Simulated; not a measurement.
Input of the run:

```
crystal:
  lattice:
    - [4.7081448989, 0.0, 0.0]
    - [-2.3540724495, 4.0773730872, 0.0]
    - [0.0, 0.0, 23.8]
  atoms:
    - { symbol: Be, position: [0.5, 0.0, 0.2941176471] }
    - { symbol: Be, position: [0.0, 0.5, 0.2941176471] }
    - { symbol: Be, position: [0.5, 0.5, 0.2941176471] }
    - { symbol: Cd, position: [0.0, 0.0, 0.2941176471] }
  periodic: [true, true, false]
basis:
  ecutwfc: 420
kpoints:
  mp_grid: { grid: [12, 12, 1] }
  band_path:
    path:
      - [0.0, 0.0, 0.0]
      - [0.5, 0.0, 0.0]
      - [0.33333333, 0.33333333, 0.0]
      - [0.0, 0.0, 0.0]
    npoints: 14
hamiltonian:
  xc: pbe
scf:
  occupations: { method: gaussian, width: 0.1 }
  n_extra_bands: 10
output:
  forces: true
  stress: true
  eigenvalues: true
  populations: true
  dos: { projected: true, de: 0.02, nscf_kmesh: { grid: [15, 15, 1] } }
  bader: true
  write_density: true
  write_potential: true
  elf: true
  volumetric_format: npy
```

Command:
```bash
dft run input.yaml --threads 1 --pin off --max-ram 2048MiB --backend cpu --events-out ev --progress --plain --runs-dir out
```

What will the band structure and density of states look like? The path is Γ–M–K–Γ.

A metal: 2 bands cross the Fermi level along this path. Bands cross the Fermi level on every line of the path. At M the nearest levels lie 0.88 eV below and 1.16 eV above the Fermi level. The density of states at the Fermi level is about 1.5 per eV and cell (mean within 0.25 eV), or 0.37 per atom.

The structure is an invented one, so it need not be a known or stable phase.

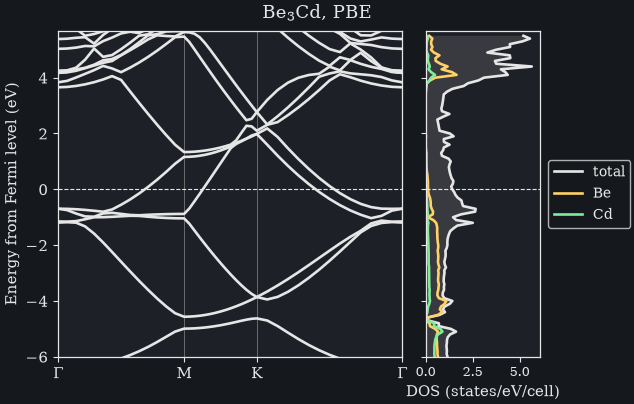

Band structure and density of states. Energies are counted from the Fermi level. The partial curves are projected on Löwdin-orthogonalised atomic shells; they sum to less than the total at higher energies, where shells without a projector contribute.

Time and hardware: the PBE single point behind this (4 atoms in its input) needed 4 min of wall time on one thread of Intel Xeon Platinum 8223CL (Skylake/Cascade Lake), with a peak memory of 0.71 GiB. The host was shared, so the time is rough. The program was a development build.
